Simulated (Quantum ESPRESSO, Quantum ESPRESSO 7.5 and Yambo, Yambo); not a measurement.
## Quasiparticle gap of PtSeS (1T monolayer (Janus)) in Yambo

Aim: the G0W0 gap of PtSeS (1T monolayer (Janus)) on PBE, step by step.

Program: Quantum ESPRESSO 7.5 and Yambo 5.3.0. Level of theory: PBE and many-body steps on it, plane waves. Results are calculated unless marked as measured.

### 1. Starting point

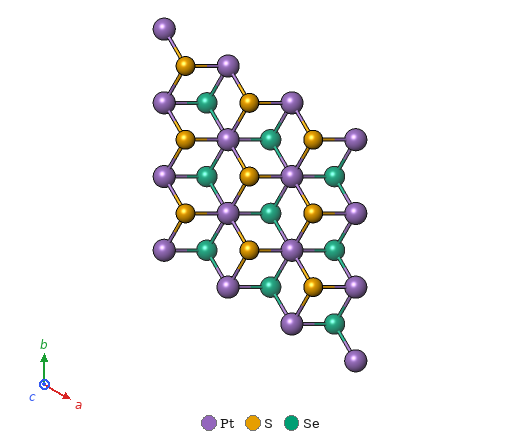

Start, viewed from above; platinum purple, sulfur orange, selenium teal. 3×3×1 cells are drawn. Some periodic images of atoms are drawn too.

The cell holds 3 atoms: 1 Pt, 1 S and 1 Se. Its edges and angles: a = 3.660 Å, b = 3.660 Å, c = 15.000 Å, α = 90.0°, β = 90.0°, γ = 120.0°. Vacuum lies along c.

The structure was relaxed with PBE. The runs that relaxed it are not among those shown. Spin-orbit coupling is left out unless a step names it.

### 2. Ground state

This step: Quantum ESPRESSO 7.5; DFT, PBE, plane waves, norm-conserving pseudopotentials.

The ground-state density comes first.

File pw.in:

```
&control
  calculation = 'scf'
  prefix = 'x'
  outdir = 'o'
  pseudo_dir = 'pseudo'
/
&system
  ibrav = 0
  nat = 3
  ntyp = 3
  ecutwfc = 104.0
  nbnd = 29
  force_symmorphic = .true.
/
&electrons
  conv_thr = 1e-10
  electron_maxstep = 80
  mixing_beta = 0.5
/
ATOMIC_SPECIES
  Pt 195.08 Pt.upf
  S 32.06 S.upf
  Se 78.971 Se.upf
CELL_PARAMETERS angstrom
  3.6599957729 0.0000000003 0.0000000000
  -1.8299978867 3.1696493169 0.0000000000
  0.0000000000 0.0000000000 15.0000000000
ATOMIC_POSITIONS crystal
  Pt 0.0000000000 0.0000000000 0.5029060176
  S 0.3333333333 0.6666666667 0.5831882860
  Se 0.6666666667 0.3333333333 0.4139056965
K_POINTS automatic
  9 9 1 0 0 0
```

Started as:

```sh
OMP_NUM_THREADS=1 mpirun -n 4 pw.x -nk 4 -in pw.in > pw.out
```

The program printed:

```text
Program PWSCF v.7.5 starts

     This program is part of the open-source Quantum ESPRESSO suite
     for quantum simulation of materials; please cite
         "P. Giannozzi et al., J. Phys.:Condens. Matter 21 395502 (2009);
         "P. Giannozzi et al., J. Phys.:Condens. Matter 29 465901 (2017);
         "P. Giannozzi et al., J. Chem. Phys. 152 154105 (2020);
     in publications or presentations arising from this work. More details at
     Message from routine setup:
     using ibrav=0 with symmetry is DISCOURAGED, use correct ibrav instead

     G-vector sticks info

     bravais-lattice index     =            0
     lattice parameter (alat)  =       6.9164  a.u.
     unit-cell volume          =    1174.3016 (a.u.)^3
     number of atoms/cell      =            3
     number of atomic types    =            3
     number of electrons       =        48.00
     number of Kohn-Sham states=           29
     kinetic-energy cutoff     =     104.0000  Ry
     charge density cutoff     =     416.0000  Ry
     scf convergence threshold =      1.0E-10
     mixing beta               =       0.5000
     number of iterations used =            8  plain     mixing
     Exchange-correlation= PBE
                           (   1   4   3   4   0   0   0)

     celldm(1)=   6.916390  celldm(2)=   0.000000  celldm(3)=   0.000000
     celldm(4)=   0.000000  celldm(5)=   0.000000  celldm(6)=   0.000000

     crystal axes: (cart. coord. in units of alat)
               a(1) = (   1.000000   0.000000   0.000000 )
               a(2) = (  -0.500000   0.866025   0.000000 )
               a(3) = (   0.000000   0.000000   4.098365 )

     reciprocal axes: (cart. coord. in units 2 pi/alat)
               b(1) = (  1.000000  0.577350 -0.000000 )
               b(2) = ( -0.000000  1.154701  0.000000 )
               b(3) = (  0.000000 -0.000000  0.244000 )
     Pseudo is Norm-conserving + core correction, Zval = 18.0
     Generated using ONCVPSP code by D. R. Hamann
     Using radial grid of 1374 points,  8 beta functions with:
     Pseudo is Norm-conserving + core correction, Zval =  6.0
     Generated using ONCVPSP code by D. R. Hamann
     Using radial grid of 1146 points,  6 beta functions with:
     Pseudo is Norm-conserving + core correction, Zval = 24.0
     Generated using ONCVPSP code by D. R. Hamann
     Using radial grid of 1214 points,  6 beta functions with:
     Pt               18.00   195.08000     Pt( 1.00)
     S                 6.00    32.06000     S ( 1.00)
     Se               24.00    78.97100     Se( 1.00)

      6 Sym. Ops. (no inversion) found

   Cartesian axes

     site n.     atom                  positions (alat units)
         1        Pt     tau(   1) = (   0.0000000   0.0000000   2.0610926  )
         2        S      tau(   2) = (  -0.0000000   0.5773503   2.3901187  )
         3        Se     tau(   3) = (   0.5000000   0.2886751   1.6963368  )

     number of k points=    12
                       cart. coord. in units 2pi/alat
        k(    1) = (   0.0000000   0.0000000   0.0000000), wk =   0.0246914
        k(    2) = (  -0.0000000   0.1283001   0.0000000), wk =   0.1481481
        k(    3) = (  -0.0000000   0.2566001   0.0000000), wk =   0.1481481
        k(    4) = (  -0.0000000   0.3849002   0.0000000), wk =   0.1481481
        k(    5) = (  -0.0000000   0.5132002   0.0000000), wk =   0.1481481
        k(    6) = (   0.1111111   0.1924501   0.0000000), wk =   0.1481481
        k(    7) = (   0.1111111   0.3207501   0.0000000), wk =   0.2962963
        k(    8) = (   0.1111111   0.4490502   0.0000000), wk =   0.2962963
        k(    9) = (   0.1111111   0.5773503   0.0000000), wk =   0.1481481
        k(   10) = (   0.2222222   0.3849002   0.0000000), wk =   0.1481481
        k(   11) = (   0.2222222   0.5132002   0.0000000), wk =   0.2962963
        k(   12) = (   0.3333333   0.5773503   0.0000000), wk =   0.0493827

     Dense  grid:   168305 G-vectors     FFT dimensions: (  45,  45, 192)

     Initial potential from superposition of free atoms

     starting charge      47.9997, renormalised to      48.0000
     Starting wfcs are   27 randomized atomic wfcs +    2 random wfcs

     per-process dynamical memory:   132.2 Mb

     Self-consistent Calculation

     iteration #  1     ecut=   104.00 Ry     beta= 0.50

     Threshold (ethr) on eigenvalues was too large:
     Diagonalizing with lowered threshold

     total energy              =    -959.67464597 Ry
     estimated scf accuracy    <       0.41997520 Ry

     iteration #  2     ecut=   104.00 Ry     beta= 0.50

     total energy              =    -959.71776794 Ry
     estimated scf accuracy    <       0.90398948 Ry

     iteration #  3     ecut=   104.00 Ry     beta= 0.50

     total energy              =    -959.84187915 Ry
     estimated scf accuracy    <       0.21210618 Ry

     iteration #  4     ecut=   104.00 Ry     beta= 0.50

     total energy              =    -959.86358489 Ry
     estimated scf accuracy    <       0.00585070 Ry

     iteration #  5     ecut=   104.00 Ry     beta= 0.50

     total energy              =    -959.86394522 Ry
     estimated scf accuracy    <       0.00083866 Ry

     iteration #  6     ecut=   104.00 Ry     beta= 0.50

     total energy              =    -959.86396539 Ry
     estimated scf accuracy    <       0.00008679 Ry

     iteration #  7     ecut=   104.00 Ry     beta= 0.50

     total energy              =    -959.86398101 Ry
     estimated scf accuracy    <       0.00000897 Ry

     iteration #  8     ecut=   104.00 Ry     beta= 0.50

     total energy              =    -959.86398216 Ry
     estimated scf accuracy    <       0.00000021 Ry

     iteration #  9     ecut=   104.00 Ry     beta= 0.50

     total energy              =    -959.86398224 Ry
     estimated scf accuracy    <       0.00000012 Ry

     iteration # 10     ecut=   104.00 Ry     beta= 0.50

     total energy              =    -959.86398224 Ry
     estimated scf accuracy    <       0.00000002 Ry

     iteration # 11     ecut=   104.00 Ry     beta= 0.50

     total energy              =    -959.86398225 Ry
     estimated scf accuracy    <          3.6E-10 Ry

     iteration # 12     ecut=   104.00 Ry     beta= 0.50

     End of self-consistent calculation

          k = 0.0000 0.0000 0.0000 ( 20985 PWs)   bands (ev):

  -207.8263-147.3163-147.3163-147.2687 -98.6766 -52.8239 -52.8239 -52.7372
   -47.4949 -47.4949 -47.4506 -47.4506 -47.4357 -14.0732 -12.0475  -5.3553
    -5.3553  -5.1435  -2.8999  -2.8999  -1.2127  -0.6274  -0.2335  -0.2335
     2.9644   2.9644   4.5881   5.4882   5.7737

          k =-0.0000 0.1283 0.0000 ( 21019 PWs)   bands (ev):

  -207.8263-147.3163-147.3163-147.2687 -98.6765 -52.8254 -52.8243 -52.7370
   -47.4949 -47.4948 -47.4507 -47.4506 -47.4356 -13.9357 -12.0661  -5.3704
    -5.2698  -4.9972  -3.1136  -3.0033  -1.6136  -0.5645  -0.2093  -0.1001
     2.2414   2.7793   4.9102   5.7434   6.1144

          k =-0.0000 0.2566 0.0000 ( 21039 PWs)   bands (ev):

  -207.8263-147.3163-147.3163-147.2687 -98.6765 -52.8293 -52.8253 -52.7366
   -47.4949 -47.4946 -47.4507 -47.4505 -47.4355 -13.5568 -12.1148  -5.3259
    -5.0645  -4.6787  -3.8161  -3.1499  -2.1299  -0.5190  -0.3756  -0.1529
     1.4437   2.5569   5.5639   5.9862   6.3681

          k =-0.0000 0.3849 0.0000 ( 21016 PWs)   bands (ev):

     [... further k-points ...]

     highest occupied, lowest unoccupied level (ev):    -0.0608    1.4437

!    total energy              =    -959.86398225 Ry
     estimated scf accuracy    <          4.6E-11 Ry

     The total energy is the sum of the following terms:
     one-electron contribution =   -2639.19267769 Ry
     hartree contribution      =    1285.40826728 Ry
     xc contribution           =    -111.49215158 Ry
     ewald contribution        =     505.41257974 Ry

     convergence has been achieved in  12 iterations

     XML data file, charge density, pseudopotentials, collected wavefunctions

=------------------------------------------------------------------------------=
   JOB DONE.
=------------------------------------------------------------------------------=
```

Elapsed: 43 s, on 4 MPI ranks of Arm Neoverse V1, shared host; peak memory 0.85 GiB; 2.8 min of CPU time.

Numbers from this step:

* total energy: -13059.6148 eV
* gap: 1.505 eV
* k of the valence top: 0.1111, 0.1111, 0
* k of the conduction bottom: 0, 0.2222, 0
* least direct gap: 1.597 eV

The gap is indirect, with the least direct gap 0.09 eV higher.

### 3. Bands along the symmetry lines

Levels along a band path, at the cheap level, show where the edges lie and whether the meshes to come will hold them.

File pw.in:

```
&control
  calculation = 'bands'
  prefix = 'x'
  outdir = 'o'
  pseudo_dir = 'pseudo'
/
&system
  ibrav = 0
  nat = 3
  ntyp = 3
  ecutwfc = 104.0
  nbnd = 30
  force_symmorphic = .true.
/
&electrons
  conv_thr = 1e-9
  electron_maxstep = 80
  diago_full_acc = .true.
  diago_thr_init = 5e-6
/
ATOMIC_SPECIES
  Pt 195.08 Pt.upf
  S 32.06 S.upf
  Se 78.971 Se.upf
CELL_PARAMETERS angstrom
  3.6599957729 0.0000000003 0.0000000000
  -1.8299978867 3.1696493169 0.0000000000
  0.0000000000 0.0000000000 15.0000000000
ATOMIC_POSITIONS crystal
  Pt 0.0000000000 0.0000000000 0.5029060176
  S 0.3333333333 0.6666666667 0.5831882860
  Se 0.6666666667 0.3333333333 0.4139056965
K_POINTS crystal
  25
  0.00000000 0.00000000 0.00000000 1
  0.06250000 0.00000000 0.00000000 1
  0.12500000 0.00000000 0.00000000 1
  0.18750000 0.00000000 0.00000000 1
  0.25000000 0.00000000 0.00000000 1
  0.31250000 0.00000000 0.00000000 1
  0.37500000 0.00000000 0.00000000 1
  0.43750000 0.00000000 0.00000000 1
  0.50000000 0.00000000 0.00000000 1
  0.47916667 0.04166667 0.00000000 1
  0.45833333 0.08333333 0.00000000 1
  0.43750000 0.12500000 0.00000000 1
  0.41666666 0.16666666 0.00000000 1
  0.39583333 0.20833333 0.00000000 1
  0.37500000 0.25000000 0.00000000 1
  0.35416666 0.29166666 0.00000000 1
  0.33333333 0.33333333 0.00000000 1
  0.29166666 0.29166666 0.00000000 1
  0.25000000 0.25000000 0.00000000 1
  0.20833333 0.20833333 0.00000000 1
  0.16666666 0.16666666 0.00000000 1
  0.12500000 0.12500000 0.00000000 1
  0.08333333 0.08333333 0.00000000 1
  0.04166667 0.04166667 0.00000000 1
  0.00000000 0.00000000 0.00000000 1
```

The program printed:

```text
[banner, memory and clock lines left out]
Program PWSCF v.7.5 starts

     Atomic positions and unit cell read from directory:
     o/x.save/

     Message from routine setup:
     using ibrav=0 with symmetry is DISCOURAGED, use correct ibrav instead

     G-vector sticks info

     bravais-lattice index     =            0
     lattice parameter (alat)  =       6.9164  a.u.
     unit-cell volume          =    1174.3016 (a.u.)^3
     number of atoms/cell      =            3
     number of atomic types    =            3
     number of electrons       =        48.00
     number of Kohn-Sham states=           30
     kinetic-energy cutoff     =     104.0000  Ry
     charge density cutoff     =     416.0000  Ry
     Exchange-correlation= PBE
                           (   1   4   3   4   0   0   0)

     celldm(1)=   6.916390  celldm(2)=   0.000000  celldm(3)=   0.000000
     celldm(4)=   0.000000  celldm(5)=   0.000000  celldm(6)=   0.000000

     crystal axes: (cart. coord. in units of alat)
               a(1) = (   1.000000   0.000000   0.000000 )
               a(2) = (  -0.500000   0.866025   0.000000 )
               a(3) = (   0.000000   0.000000   4.098365 )

     reciprocal axes: (cart. coord. in units 2 pi/alat)
               b(1) = (  1.000000  0.577350 -0.000000 )
               b(2) = ( -0.000000  1.154701  0.000000 )
               b(3) = (  0.000000 -0.000000  0.244000 )
     Pseudo is Norm-conserving + core correction, Zval = 18.0
     Generated using ONCVPSP code by D. R. Hamann
     Using radial grid of 1374 points,  8 beta functions with:
     Pseudo is Norm-conserving + core correction, Zval =  6.0
     Generated using ONCVPSP code by D. R. Hamann
     Using radial grid of 1146 points,  6 beta functions with:
     Pseudo is Norm-conserving + core correction, Zval = 24.0
     Generated using ONCVPSP code by D. R. Hamann
     Using radial grid of 1214 points,  6 beta functions with:
     Pt               18.00   195.08000     Pt( 1.00)
     S                 6.00    32.06000     S ( 1.00)
     Se               24.00    78.97100     Se( 1.00)

      6 Sym. Ops. (no inversion) found

   Cartesian axes

     site n.     atom                  positions (alat units)
         1        Pt     tau(   1) = (   0.0000000   0.0000000   2.0610926  )
         2        S      tau(   2) = (  -0.0000000   0.5773503   2.3901187  )
         3        Se     tau(   3) = (   0.5000000   0.2886751   1.6963368  )

     number of k points=    25
                       cart. coord. in units 2pi/alat
        k(    1) = (   0.0000000   0.0000000   0.0000000), wk =   0.0800000
        k(    2) = (   0.0625000   0.0360844   0.0000000), wk =   0.0800000
        k(    3) = (   0.1250000   0.0721688   0.0000000), wk =   0.0800000
[...]
[... 13 further rows ...]
        k(   24) = (   0.0416667   0.0721688   0.0000000), wk =   0.0800000
        k(   25) = (   0.0000000   0.0000000   0.0000000), wk =   0.0800000

     Dense  grid:   168305 G-vectors     FFT dimensions: (  45,  45, 192)

     The potential is recalculated from file :
     o/x.save/charge-density

     Starting wfcs are   27 randomized atomic wfcs +    3 random wfcs

     Band Structure Calculation

     End of band structure calculation

          k = 0.0000 0.0000 0.0000 ( 20985 PWs)   bands (ev):

  -207.8262-147.3163-147.3163-147.2687 -98.6767 -52.8239 -52.8239 -52.7373
   -47.4948 -47.4948 -47.4506 -47.4506 -47.4356 -14.0732 -12.0475  -5.3554
    -5.3554  -5.1435  -2.8999  -2.8999  -1.2127  -0.6274  -0.2335  -0.2335
     2.9644   2.9644   4.5881   5.4881   5.7735   5.8739

          k = 0.0625 0.0361 0.0000 ( 21063 PWs)   bands (ev):

  -207.8262-147.3163-147.3163-147.2687 -98.6766 -52.8244 -52.8241 -52.7372
   -47.4948 -47.4948 -47.4506 -47.4506 -47.4356 -14.0291 -12.0535  -5.3642
[...]
2.6884   2.8970   4.7007   5.5936   5.8864   6.0987

          k = 0.1250 0.0722 0.0000 ( 21033 PWs)   bands (ev):

  -207.8262-147.3163-147.3163-147.2687 -98.6766 -52.8259 -52.8245 -52.7371
[...]
2.1043   2.7424   4.9823   5.7934   6.1947   6.5433

[...]
k = 0.0417 0.0722 0.0000 ( 21073 PWs)   bands (ev):

  -207.8262-147.3163-147.3163-147.2687 -98.6766 -52.8246 -52.8241 -52.7372
[...]
2.6170   2.8664   4.7360   5.6206   5.9233   6.1712

          k = 0.0000 0.0000 0.0000 ( 20985 PWs)   bands (ev):

  -207.8262-147.3163-147.3163-147.2687 -98.6767 -52.8239 -52.8239 -52.7373
   -47.4948 -47.4948 -47.4506 -47.4506 -47.4356 -14.0732 -12.0475  -5.3554
    -5.3554  -5.1435  -2.8999  -2.8999  -1.2127  -0.6274  -0.2335  -0.2335
     2.9644   2.9644   4.5881   5.4881   5.7735   5.8739

     XML data file, pseudopotentials, collected wavefunctions
```

Run time: 25 s. Hardware: 4 MPI ranks; peak memory 0.65 GiB; 1.7 min of CPU time.

Numbers from this step:

| Property | Result |
| --- | --- |
| gap | 1.502 eV |
| k of the valence top | 0.125, 0.125, 0 |
| k of the conduction bottom | 0.25, 0, 0 |
| least direct gap | 1.672 eV |

The gap is 1.502 eV, −0.003 eV from the run before at this level.

Electronic bands along the path, in eV, zero at the top of the highest filled band:

| point | band 21 | band 22 | band 23 | band 24 | band 25 | band 26 | band 27 | band 28 |
| --- | --- | --- | --- | --- | --- | --- | --- | --- |
| Γ | -1.16 | -0.57 | -0.18 | -0.18 | 3.02 | 3.02 | 4.64 | 5.54 |
| M | -2.26 | -1.91 | -1.88 | -1.34 | 2.50 | 2.77 | 5.01 | 6.43 |
| K | -2.63 | -2.12 | -1.02 | -0.76 | 1.66 | 2.14 | 6.35 | 8.38 |
| Γ | -1.16 | -0.57 | -0.18 | -0.18 | 3.02 | 3.02 | 4.64 | 5.54 |

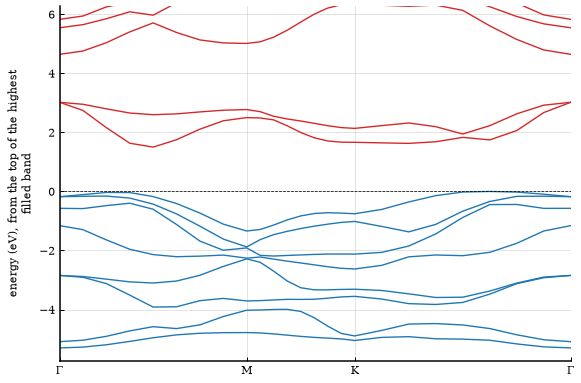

Electronic bands along the path; lines of filled and empty bands in two colours.

[end of part 1 of 3]

[Paths, hosts, dates, memory and timing lines, banners, echoed tables and standing remarks are left out of the program output.]

[Logs are printed without paths, hosts, clocks, repeated set-up lines and the standing remarks that a program may print on its own settings, such as how far it seeks lower states.]

[Runs of the session that timed out or met a known fault of the program may be left out.]

[Hosts, paths, dates, database ids (printed as entryN), source tags and the programs' standing remarks are cut or masked in the printed files.]
